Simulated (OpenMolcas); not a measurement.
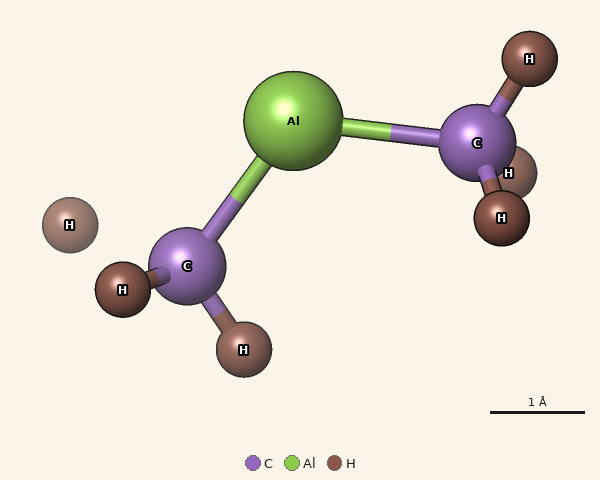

Fig. 1: The input geometry (ball-and-stick view, seen at a tilt). Sticks mark near contacts. Bond lengths as drawn: Al–C 1.97 Å and C–H 1.09 to 1.10 Å.

Run report: C$_{2}$H$_{6}$Al, excited-state calculation (part 1 of 4)

System: C$_{2}$H$_{6}$Al, multiplicity 2.
Method: MC-PDFT (ftPBE)/ANO-S-VDZ (OpenMolcas 26.06).

A bond length was changed on purpose from its optimised value.

## Input
```
&GATEWAY
 Coord
 9
 angstrom
 C       -1.139514       0.800286       0.048941
 Al       0.402186       0.375186       1.202341
 C        0.548486      -1.441714       1.948241
 H       -1.796614      -0.065814      -0.078559
 H       -0.481900       1.460900      -1.931900
 H       -1.730314       1.619686       0.470741
 H        0.586486      -2.168514       1.127841
 H       -0.350614      -1.668214       2.533941
 H        1.419886      -1.600614       2.584841
 Basis
 ANO-S-VDZ
 Group
 NoSym
 RICD

&SEWARD

&RASSCF
 FileOrb
 $CurrDir/step2.RasOrb
 Spin
 2
 Nactel
 3 0 0
 Inactive
 14
 Ras2
 3
 CIRoot
 3 3 1
 OrbListing
 NoCore

&MCPDFT
 KSDFT
 FT:PBE
```

Hardware: 1 thread of Intel Xeon (Granite Rapids), 64 GiB of memory available, shared host.

Command:
```bash
export MOLCAS_MEM=1860
pymolcas step15.input > step15.log
```

## Log
```
--- Start Module: gateway ---

                                              &GATEWAY

                       available to each process: 1.9 GB of memory, 1 thread

++    Symmetry information:
      ---------------------

                    Character Table for C1

                             E
                    a        1  x, y, xy, Rz, z, xz, Ry, yz, Rx, I
--

++    Basis set information:
      ----------------------

      Basis set label: C.ANO-S...3S2P.

      Electronic valence basis set:
      ------------------
      Associated Effective Charge   6.000000 au
      Associated Actual Charge      6.000000 au
      Nuclear Model: Point charge

      Shell  nPrim  nBasis  Cartesian Spherical Contaminant
         s      10       3        X
         p       6       2        X

      Basis set label: AL.ANO-S...4S3P.

      Electronic valence basis set:
      ------------------
      Associated Effective Charge  13.000000 au
      Associated Actual Charge     13.000000 au
      Nuclear Model: Point charge

      Shell  nPrim  nBasis  Cartesian Spherical Contaminant
         s      13       4        X
         p      10       3        X

      Basis set label: C.ANO-S...3S2P.

      Electronic valence basis set:
      ------------------
      Associated Effective Charge   6.000000 au
      Associated Actual Charge      6.000000 au
      Nuclear Model: Point charge

      Shell  nPrim  nBasis  Cartesian Spherical Contaminant
         s      10       3        X
         p       6       2        X

      Basis set label: H.ANO-S...2S.

      Electronic valence basis set:
      ------------------
      Associated Effective Charge   1.000000 au
      Associated Actual Charge      1.000000 au
      Nuclear Model: Point charge

      Shell  nPrim  nBasis  Cartesian Spherical Contaminant
         s       7       2        X
--

++    Molecular structure info:
      -------------------------

                    ************************************************
                    **** Cartesian Coordinates / bohr, angstrom ****
                    ************************************************

     Center  Label                x              y              z                     x              y              z
        1      C1              -2.153369       1.512321       0.092485             -1.139514       0.800286       0.048941
        2      AL2              0.760021       0.708999       2.272095              0.402186       0.375186       1.202341
        3      C3               1.036488      -2.724445       3.681642              0.548486      -1.441714       1.948241
        4      H4              -3.395108      -0.124370      -0.148455             -1.796614      -0.065814      -0.078559
        5      H5              -0.910659       2.760701      -3.650762             -0.481900       1.460900      -1.931900
        6      H6              -3.269820       3.060763       0.889572             -1.730314       1.619686       0.470741
        7      H7               1.108298      -4.097898       2.131311              0.586486      -2.168514       1.127841
        8      H8              -0.662564      -3.152468       4.788455             -0.350614      -1.668214       2.533941
        9      H9               2.683196      -3.024722       4.884642              1.419886      -1.600614       2.584841

                    ***************************************
                    *    InterNuclear Distances / bohr    *
                    ***************************************

               1 C1            2 AL2           3 C3            4 H4            5 H5            6 H6
    1 C1       0.000000
    2 AL2      3.726107        0.000000
    3 C3       6.403704        3.721799        0.000000
    4 H4       2.068509        4.880438        6.408516        0.000000
    5 H5       4.136989        6.486979        9.361749        5.173227        0.000000
    6 H6       2.068690        4.866393        7.733600        3.352353        5.125456        0.000000
    7 H7       6.802194        4.821553        2.072452        6.423933        9.195049        8.482703
    8 H8       6.784901        4.823561        2.072443        6.403846       10.307642        7.784812
    9 H9       8.181802        4.946177        2.061315        8.407727       10.919708        9.403834

               7 H7            8 H8            9 H9
    7 H7       0.000000
    8 H8       3.330196        0.000000
    9 H9       3.348558        3.349579        0.000000

                    *******************************************
                    *    InterNuclear Distances / angstrom    *
                    *******************************************

               1 C1            2 AL2           3 C3            4 H4            5 H5            6 H6
    1 C1       0.000000
    2 AL2      1.971771        0.000000
    3 C3       3.388694        1.969491        0.000000
    4 H4       1.094608        2.582616        3.391241        0.000000
    5 H5       2.189200        3.432761        4.954024        2.737554        0.000000
    6 H6       1.094704        2.575184        4.092445        1.773989        2.712275        0.000000
    7 H7       3.599566        2.551456        1.096694        3.399399        4.865810        4.488853
    8 H8       3.590415        2.552518        1.096689        3.388769        5.454569        4.119545
    9 H9       4.329623        2.617404        1.090801        4.449178        5.778461        4.976295

               7 H7            8 H8            9 H9
    7 H7       0.000000
    8 H8       1.762264        0.000000
    9 H9       1.771981        1.772521        0.000000

                    **************************************
                    *    Valence Bond Angles / degree    *
                    **************************************
                          Atom centers                 Phi
                      4 H4       1 C1       6 H6       108.25
                      7 H7       3 C3       8 H8       106.92
                      7 H7       3 C3       9 H9       108.20
                      8 H8       3 C3       9 H9       108.25
--

            Nuclear Potential Energy             86.34149637 au

--- Stop Module: gateway /rc=_RC_ALL_IS_WELL_ ---

--- Start Module: seward ---

                                              &SEWARD

                       available to each process: 1.9 GB of memory, 1 thread

               SEWARD will generate:
                  Multipole Moment integrals up to order  2
                  Kinetic Energy integrals
                  Nuclear Attraction integrals (point charge)
                  One-Electron Hamiltonian integrals
                  Velocity integrals
                  Orbital angular momentum around (  0.0460  -0.0005   2.0263 )
                  Velocity quadrupole around (  0.0460  -0.0005   2.0263 )
                  RI decomposed two-electron repulsion integrals stored Cholesky style
                   - acCD auxiliary basis
                   - CD Threshold:   1.00E-04

                   Integrals are discarded if absolute value <: 1.00E-14
                   Integral cutoff threshold is set to       <: 1.00E-16

            Nuclear Potential Energy             86.34149637 au

      Basis set specifications :
      Symmetry species         a
      Basis functions           43

--- Stop Module: seward /rc=_RC_ALL_IS_WELL_ ---

--- Start Module: rasscf ---

                                              &RASSCF

                       available to each process: 1.9 GB of memory, 1 thread

      Header of the ONEINT file:
      --------------------------

      OrdInt status: non-squared

      Cartesian coordinates in angstrom:
      -----------------------------------------------------
      No.  Label        X            Y            Z
      -----------------------------------------------------
       1   C1        -1.13951400   0.80028600   0.04894100
       2   AL2        0.40218600   0.37518600   1.20234100
       3   C3         0.54848600  -1.44171400   1.94824100
       4   H4        -1.79661400  -0.06581400  -0.07855900
       5   H5        -0.48190000   1.46090000  -1.93190000
       6   H6        -1.73031400   1.61968600   0.47074100
       7   H7         0.58648600  -2.16851400   1.12784100
       8   H8        -0.35061400  -1.66821400   2.53394100
       9   H9         1.41988600  -1.60061400   2.58484100
      -----------------------------------------------------
      Nuclear repulsion energy =   86.34149637

++    Wave function specifications:
      -----------------------------

      Number of closed shell electrons          28
      Number of electrons in active shells       3
      Max number of holes in RAS1 space          0
      Max nr of electrons in RAS3 space          0
      Number of inactive orbitals               14
      Number of active orbitals                  3
      Number of secondary orbitals              26
      Spin quantum number                      0.5
      State symmetry                             1
--

++    Orbital specifications:
      -----------------------

      Symmetry species                           1
                                                 a
      Frozen orbitals                            0
      Inactive orbitals                         14
      Active orbitals                            3
      RAS1 orbitals                              0
      RAS2 orbitals                              3
      RAS3 orbitals                              0
      Secondary orbitals                        26
      Deleted orbitals                           0
      Number of basis functions                 43
--

++    CI expansion specifications:
      ----------------------------

      Number of CSFs                             8
      Number of determinants                     9
      Number of root(s) required                 3
      Root chosen for geometry opt.              3
      CI roots used                              1     2     3
      weights                                0.333 0.333 0.333
      highest root included in the CI            3
      max. size of the explicit Hamiltonian      8
--

++    Optimization specifications:
      ----------------------------

      RASSCF algorithm: LK RI/DF
      Maximum number of macro iterations       200
      Maximum number of SX iterations          100
      Threshold for RASSCF energy            1.000E-08
      Threshold for max MO rotation          1.000E-01
      Threshold for max BLB element          1.000E-04
      Level shift parameter                  5.000E-01
      Make Quasi-Newton update
--

      The MO-coefficients are taken from the file:
      step2.RasOrb
      Title: RASSCF average (pseudo-natural) orbitals

      Total molecular charge    0.00

      ************************************************************************************************************************
      *                                            Wave function control section                                             *
      ************************************************************************************************************************

                                         RASSCF iterations: Energy and convergence statistics
                                         ----------------------------------------------------

          iter iter root      energy       change     param      element    value   shift minimum  type update hh:mm:ss
 Nr of preliminary CI iterations:   1
        1   1   39    0  -320.70841234    0.00E+00  -5.02E-02   13  29 1 -1.27E-01*  0.43   0.00    SX    NO    0:00:00
        2   1   19    0  -320.77751101   -6.91E-02*  2.76E-02   13  29 1 -4.50E-02*  0.42   0.00    SX    NO    0:00:00
        3   1   17    0  -320.79554985   -1.80E-02*  2.63E-02   13  29 1 -2.62E-02*  0.42   0.00    SX    NO    0:00:00
        4   1   10    0  -320.80266232   -7.11E-03*  2.38E-02   13  18 1 -1.35E-02*  0.41   0.00    SX    NO    0:00:00
        5   1   13    0  -320.80614879   -3.49E-03*  3.04E-02   13  21 1 -9.57E-03*  0.41   2.50    LS   YES    0:00:00
        6   1    9    0  -320.80903332   -2.88E-03*  2.74E-02   13  21 1 -4.66E-03*  0.41   2.04    LS   YES    0:00:00
        7   1    9    0  -320.81012158   -1.09E-03* -2.72E-02   13  29 1  5.61E-03*  0.40   1.24    QN   YES    0:00:00
        8   1   10    0  -320.81109228   -9.71E-04* -8.52E-02   13  29 1  5.54E-03*  0.40   2.50    QN   YES    0:00:00
        9   1   10    0  -320.81330305   -2.21E-03* -8.50E-02   13  15 1  4.24E-03*  0.38   2.50    LS   YES    0:00:00
       10   1   16    0  -320.81525124   -1.95E-03* -8.49E-02   13  15 1  6.25E-03*  0.36   2.50    LS   YES    0:00:00
       11   1   58    0  -320.81774705   -2.50E-03* -1.02E-01*  14  15 1 -1.13E-02*  0.35   2.50    QN   YES    0:00:00
       12   1   12    0  -320.81408538    3.66E-03*  4.61E-02   13  29 1 -2.21E-02*  0.35  -0.03    SX   YES    0:00:00
       13   1   47    0  -320.82435180   -1.03E-02* -2.03E-01*  14  15 1 -1.85E-02*  0.34   2.50    QN   YES    0:00:00
       14   1   32    0  -320.86230067   -3.79E-02*  1.51E-01*  17  24 1 -2.46E-02*  0.31   1.38    QN   YES    0:00:00
       15   1   69    0  -320.87055714   -8.26E-03* -4.83E-02   14  17 1  2.89E-02*  0.31   0.75    QN   YES    0:00:00
       16   1   31    0  -320.87909431   -8.54E-03*  3.83E-02   14  17 1  1.84E-02*  0.31   1.75    QN   YES    0:00:00
       17   1   12    0  -320.88689182   -7.80E-03* -3.72E-02   13  29 1  7.18E-03*  0.31   1.54    QN   YES    0:00:00
       18   1   10    0  -320.88951371   -2.62E-03* -2.31E-02   14  17 1 -5.07E-03*  0.31   1.30    QN   YES    0:00:00
       19   1   10    0  -320.89019624   -6.83E-04* -9.34E-03   14  17 1 -4.79E-03*  0.31   1.40    QN   YES    0:00:00
       20   1    9    0  -320.89045610   -2.60E-04* -5.08E-03   15  40 1 -1.79E-03*  0.31   1.33    QN   YES    0:00:00
       21   1    9    0  -320.89053802   -8.19E-05* -3.13E-03   13  29 1 -1.12E-03*  0.31   1.32    QN   YES    0:00:00
       22   1    8    0  -320.89056029   -2.23E-05* -2.00E-03   14  17 1  5.09E-04*  0.31   1.48    QN   YES    0:00:00
       23   1    8    0  -320.89056691   -6.62E-06* -9.01E-04   15  40 1  1.83E-04*  0.31   1.30    QN   YES    0:00:00
       24   1    7    0  -320.89056828   -1.36E-06* -5.02E-04   13  16 1  1.01E-04*  0.31   1.39    QN   YES    0:00:00
       25   1    7    0  -320.89056866   -3.88E-07* -2.62E-04   13  16 1  6.67E-05   0.31   1.41    QN   YES    0:00:00
       26   1    6    0  -320.89056878   -1.16E-07* -1.25E-04   15  29 1 -4.13E-05   0.31   1.44    QN   YES    0:00:00
       27   1    6    0  -320.89056882   -3.53E-08* -4.83E-05   15  25 1 -1.73E-05   0.31   1.39    QN   YES    0:00:00
       28   1    5    0  -320.89056882   -8.42E-09   1.82E-05   14  17 1  7.75E-06   0.31   1.33    QN   YES    0:00:00
      Convergence after 28 iterations
       29   1    5    0  -320.89056883   -1.69E-09   1.82E-05   15  29 1  3.61E-06   0.31   1.33    QN   YES    0:00:00

      ************************************************************************************************************************
                                                      Wave function printout:
                       occupation of active orbitals, and spin coupling of open shells (u,d: Spin up or down)
      ************************************************************************************************************************

      Note: transformation to natural orbitals
      has been made, which may change the order of the CSFs.

      printout of CI-coefficients larger than  0.05 for root  1
      energy=    -320.953252
      conf/sym  111     Coeff  Weight
             1  2u0  -0.87133 0.75921
             3  20u  -0.14864 0.02209
             4  udu   0.09170 0.00841
             6  uud  -0.29606 0.08765
             8  0u2  -0.34217 0.11708

      printout of CI-coefficients larger than  0.05 for root  2
      energy=    -320.891024
      conf/sym  111     Coeff  Weight
             1  2u0  -0.06206 0.00385
             2  u20  -0.14075 0.01981
             4  udu   0.85762 0.73551
             6  uud   0.44836 0.20102
             7  u02   0.19368 0.03751

      printout of CI-coefficients larger than  0.05 for root  3
      energy=    -320.827430
      conf/sym  111     Coeff  Weight
             1  2u0  -0.16221 0.02631
             3  20u   0.95527 0.91254
             4  udu   0.05746 0.00330
             6  uud   0.06292 0.00396
             7  u02  -0.23026 0.05302

      Natural orbitals and occupation numbers for root  1
      sym 1:   1.701743   1.000146   0.298111

      Natural orbitals and occupation numbers for root  2
      sym 1:   1.081053   0.916294   1.002653

      Natural orbitals and occupation numbers for root  3
      sym 1:   1.997609   0.002826   0.999565

      ************************************************************************************************************************
      *                                                    Final results                                                     *
      ************************************************************************************************************************

++    Final optimization conditions:
      ------------------------------

      Average CI energy                            -320.89056883
      RASSCF energy for state  3                   -320.82743018
      Super-CI energy                                -0.00000000
      RASSCF energy change                           -0.00000000
      Max change in MO coefficients               4.922E-05
      Max non-diagonal density matrix element     1.817E-05
      Maximum BLB matrix element                  3.612E-06
      (orbital pair  15,  29 in symmetry   1)
      Norm of electronic gradient            2.362E-01
--

      Final state energy(ies):
      ------------------------

::    RASSCF root number  1 Total energy:   -320.95325203
::    RASSCF root number  2 Total energy:   -320.89102427
::    RASSCF root number  3 Total energy:   -320.82743018
```

The OpenMolcas run behind this (9 atoms in its input) took 3.6 s (wall time) on one thread of Intel Xeon 6975P-C (Granite Rapids). The machine was shared with other jobs.
